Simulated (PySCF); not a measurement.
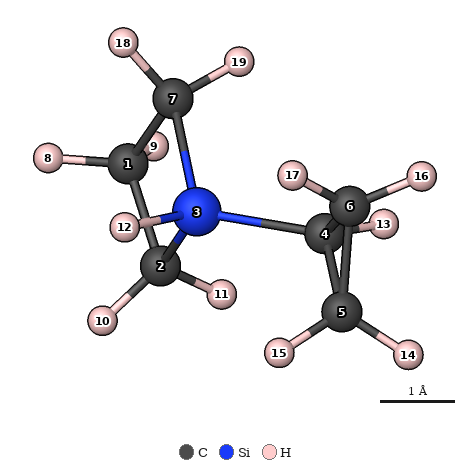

Fig. 1: The structure as given in the input (ball-and-stick view, seen at a tilt; atoms are numbered from 1 in the order of the input).

NMR shielding calculation of C₆H₁₂Si

- system: C₆H₁₂Si
- method: GIAO PBE0/6-311G** NMR shielding, non-relativistic, gas phase (PySCF 2.14.0)

The geometry comes from this level: GFN2-xTB. It belongs to a series of runs on one base structure; here: PBE0/6-311G**; conv 1e-06. Figures and captions count atoms from 1; the log counts them from 0 in places.

**Input file**
```
{"job": {"kind": "nmr", "xc": "PBE0", "basis": "6-311G**", "pop": false, "scf": {"conv": 1e-06}}, "charge": 0, "multiplicity": 1}
C      2.599996     0.008028     0.068236
C      1.616679    -1.174371    -0.009641
Si     0.184687     0.023668    -0.417264
C     -1.358434    -0.028697     0.650750
C     -2.574892    -0.753527     0.147411
C     -2.577922     0.734959     0.216289
C      1.610237     1.187288     0.099065
H      3.217933     0.050476    -0.827027
H      3.261861    -0.030403     0.932605
H      1.891773    -1.923532    -0.746905
H      1.518050    -1.682076     0.947644
H     -0.175653     0.088241    -1.841253
H     -1.204072    -0.077320     1.722219
H     -3.175393    -1.303304     0.856655
H     -2.524829    -1.217309    -0.825734
H     -3.180865     1.214805     0.972959
H     -2.530266     1.286083    -0.710293
H      1.881957     2.002490    -0.565899
H      1.509352     1.603751     1.099259
```

The first line tells a small driver script what to run in PySCF; the rest is the geometry in Å.

Machine: 1 CPU thread, shared host.

Launched with:
```bash
OMP_NUM_THREADS=1 python <driver script> task.json out
```

**What the program printed**
```
final grid: 143640 points
cycle   1  E = -524.8961201122  dE =  8.256e-01  |g| = 5.092e-01  |ddm| = 3.307e+00
cycle   2  E = -524.8672909106  dE =  2.883e-02  |g| = 6.102e-01  |ddm| = 9.241e-01
cycle   3  E = -524.9640937956  dE = -9.680e-02  |g| = 4.265e-02  |ddm| = 5.304e-01
cycle   4  E = -524.9643953952  dE = -3.016e-04  |g| = 2.446e-02  |ddm| = 6.031e-02
cycle   5  E = -524.9645399453  dE = -1.446e-04  |g| = 6.093e-03  |ddm| = 2.564e-02
cycle   6  E = -524.9645488871  dE = -8.942e-06  |g| = 9.587e-04  |ddm| = 5.742e-03
cycle   7  E = -524.9645491110  dE = -2.240e-07  |g| = 3.321e-04  |ddm| = 1.283e-03
converged SCF energy = -524.9645491110

GIAO shielding tensors (ppm)
atom      isotropic    diamagn.    paramagn.     s11        s22        s33       span
  0 C      170.129     247.390     -77.261    154.986    171.618    183.784     28.798
  1 C      174.717     250.873     -76.156    149.664    177.057    197.431     47.766
  2 Si     340.167     876.996    -536.829    301.676    338.645    380.179     78.503
  3 C      190.471     247.300     -56.829    164.051    180.783    226.578     62.527
  4 C      187.318     251.439     -64.121    160.179    181.672    220.103     59.924
  5 C      187.326     251.474     -64.149    160.153    181.673    220.151     59.999
  6 C      174.701     250.868     -76.167    149.656    177.067    197.380     47.724
  7 H       29.888      30.755      -0.867     25.745     28.589     35.328      9.583
  8 H       29.823      30.126      -0.303     25.287     27.702     36.480     11.193
  9 H       30.586      31.418      -0.831     26.285     28.473     37.000     10.715
 10 H       30.451      31.988      -1.537     27.074     29.283     34.995      7.921
 11 H       27.406      30.009      -2.602     23.847     27.237     31.135      7.289
 12 H       32.052      31.670       0.382     25.101     29.213     41.842     16.742
 13 H       31.403      30.625       0.778     25.604     26.993     41.613     16.009
 14 H       31.926      31.082       0.843     25.734     29.205     40.837     15.102
 15 H       31.398      30.621       0.778     25.600     26.988     41.607     16.007
 16 H       31.927      31.085       0.842     25.737     29.204     40.839     15.102
 17 H       30.584      31.407      -0.823     26.281     28.474     36.998     10.717
 18 H       30.448      31.979      -1.530     27.072     29.284     34.988      7.916
```

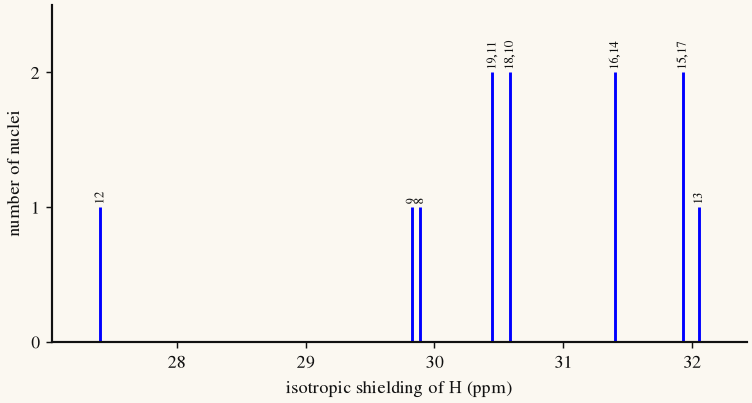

Fig. 2: Isotropic shieldings of the hydrogen nuclei in this fixed geometry, labelled by atom number; shielding grows to the right, so chemical shift grows to the left. The least shielded is H12 (27.4 ppm), the most shielded H13 (32.1 ppm).

**Summary**

| quantity | value |
| --- | --- |
| outcome | converged |
| total energy | −524.964549 hartree |
| HOMO | −7.46 eV |
| LUMO | 0.85 eV |
| dipole moment | 0.76 D |
| isotropic shielding, C | 170.1 to 190.5 ppm |
| isotropic shielding, Si | 340.2 ppm |
| isotropic shielding, H | 27.4 to 32.1 ppm |
| wall time | 52 s |
| peak memory | 0.93 GiB |

**Remarks**

Settings chosen away from the usual ones: PBE0/6-311G**; conv 1e-06.

Hardware used: one thread of AMD EPYC 7R13. The machine was shared with other jobs.
